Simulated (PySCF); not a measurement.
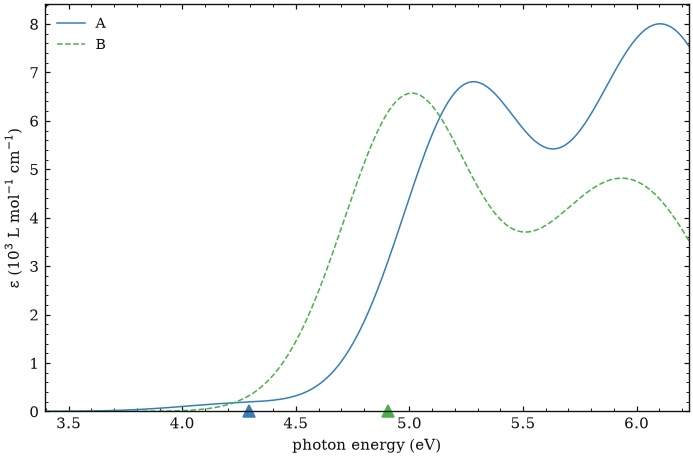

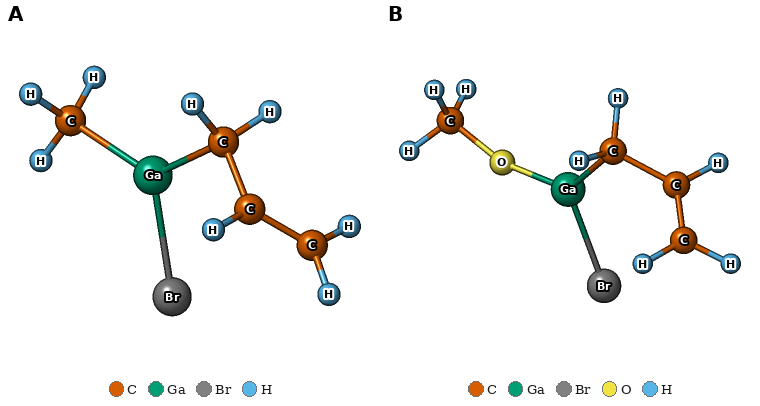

Related molecules: A is C₄H₈BrGa, SMILES C=C[CH2][Ga]([CH3])[Br], singlet; B is C₄H₈BrGaO, SMILES C=C[CH2][Ga]([Br])[O]C, singlet. Vertical TDDFT absorption, PBE0/def2-SVPD with PySCF 2.14.0, at a GFN2-xTB geometry (no frequency check); Gaussians of 1/e half-width 0.40 eV, triangles mark S1, and the range ends where the computed states of one molecule run out.

How does the lowest singlet move?

Answer. A: 4.29 eV (f = 0.004, mainly HOMO → LUMO (97 %)); B: 4.90 eV (f = 0.035, mainly HOMO → LUMO+1 (62 %)). From A to B it shifts 0.61 eV to the blue; the leading orbital pair differs.

And the brightest state of each within the range drawn?

Answer. A: S3 at 5.25 eV, f = 0.16; B: S2 at 5.02 eV, f = 0.13.

Limits of at least one run: core orbitals are frozen in the response; one conformer of a flexible molecule; spin-orbit coupling is left out, and with Br it can shift these levels and split any degenerate set; the tight-binding geometry is rougher than a DFT one and adds to the error.

Cost: of two timed runs behind this (TDDFT PBE0/def2-SVPD; inputs of 14 to 15 atoms), the shorter took 82 s of wall time and the longer 1.9 min, on one thread of Arm Neoverse N1. The hosts were shared with other jobs, which can slow a run.
